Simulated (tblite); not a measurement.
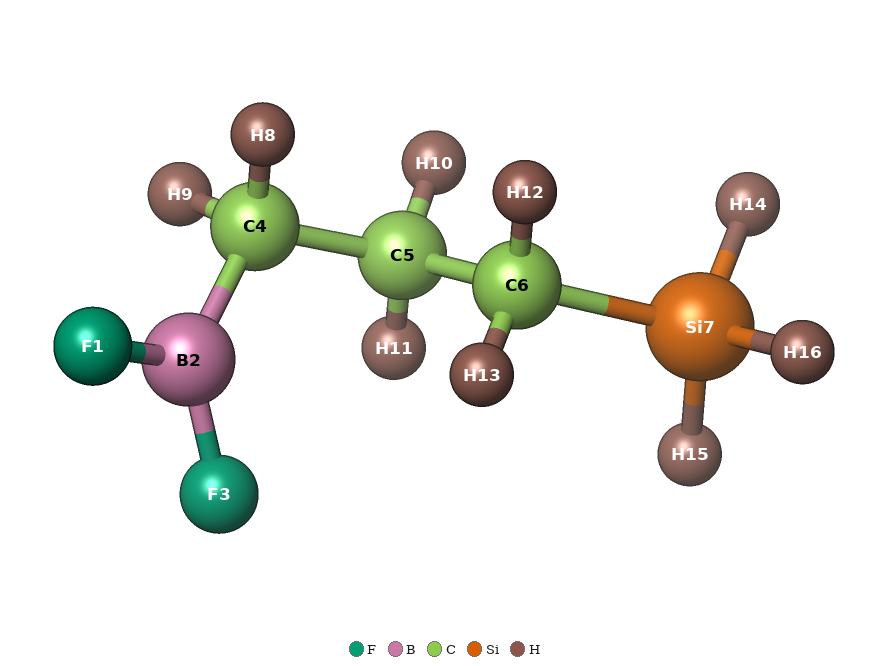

Numbered structure. The geometry was computed by an optimisation with GFN2-xTB. A GFN2-xTB frequency run at this geometry shows a minimum.

Give these bond angles: F1–B2–F3, B2–C4–H9, F3–B2–C4, C4–C5–C6, C4–C5–H10, C4–C5–H11, C5–C4–H8, C5–C4–H9, C6–C5–H11, C6–Si7–H14, C6–Si7–H15, C6–Si7–H16.

```
     angle  degrees
  F1–B2–F3    113.4
  B2–C4–H9    108.0
  F3–B2–C4    123.8
  C4–C5–C6    111.7
 C4–C5–H10    109.2
 C4–C5–H11    109.0
  C5–C4–H8    109.5
  C5–C4–H9    108.7
 C6–C5–H11    109.4
C6–Si7–H14    109.2
C6–Si7–H15    109.6
C6–Si7–H16    109.0
```

The GFN2-xTB harmonic vibrations run behind this (16 atoms in its input) needed 0.48 s (wall time) on one thread of Arm Neoverse V1, with a peak memory of 0.18 GiB. The host was shared with other jobs, which can slow a run.
